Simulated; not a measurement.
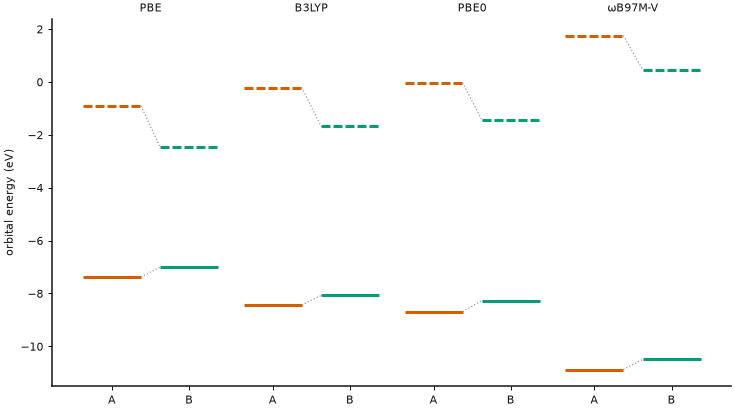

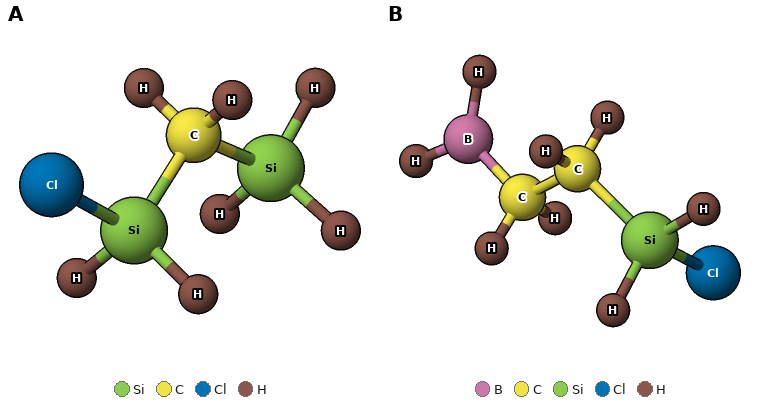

One change: A, CH₇ClSi₂ (SMILES [SiH3]C[SiH2]Cl), becomes B, C₂H₈BClSi (SMILES BCC[SiH2]Cl). SiH₃ on C is replaced by CH₄B (bound through C). HOMO (solid) and LUMO (dashed) computed in def2-TZVPP at PBE0-D4/def2-TZVP geometries, both minima by their frequencies, gas phase. Empty levels above zero depend strongly on the basis.

### What does the change do to HOMO and LUMO?

PBE: the HOMO rises by 0.38 eV, the LUMO falls by 1.58 eV, and the separation goes from 6.48 to 4.52 eV. B3LYP: the HOMO rises by 0.36 eV, the LUMO falls by 1.47 eV, and the separation goes from 8.22 to 6.39 eV. PBE0: the HOMO rises by 0.41 eV, the LUMO falls by 1.41 eV, and the separation goes from 8.65 to 6.83 eV. ωB97M-V: the HOMO rises by 0.38 eV, the LUMO falls by 1.29 eV, and the separation goes from 12.63 to 10.96 eV.

### Do the functionals agree on the effect?

They agree on the direction for both levels; the HOMO shift lies between 0.36 and 0.41 eV and the LUMO shift between −1.58 and −1.29 eV, while the separations themselves differ by up to 6.4 eV between functionals.

Caveats: one conformer of each flexible molecule.
